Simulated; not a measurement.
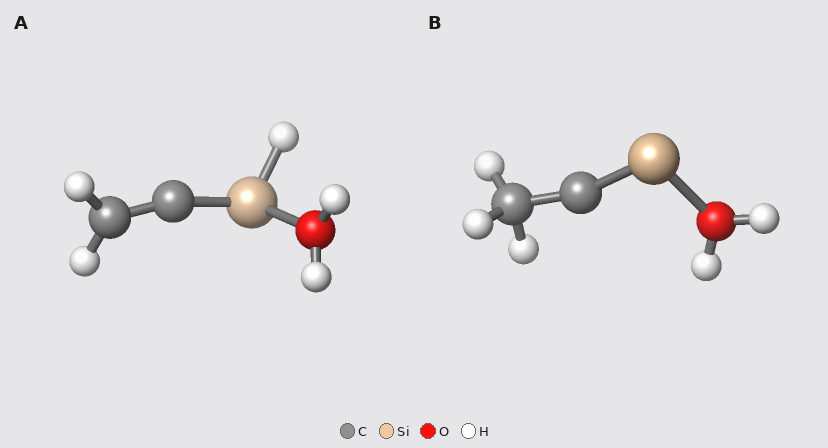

2 stationary structures of one formula. Charge +1, singlet. Geometries: PBE0-D4/def2-TZVP. Electronic energies: PBE0-D4/def2-TZVP, without zero-point energy. No frequency run is at hand to confirm each as a minimum. Each is one conformer, not always the lowest.

Which is lowest in energy, and by how much?

Answer. A is lowest; B lies 1.055 eV above it.

Cost: of two timed runs behind this (inputs of 9 atoms), the shorter took 56 s of wall time and the longer 2.3 min, on 2 threads of virtual AMD Turin. The hosts were shared, and the program was a development build.
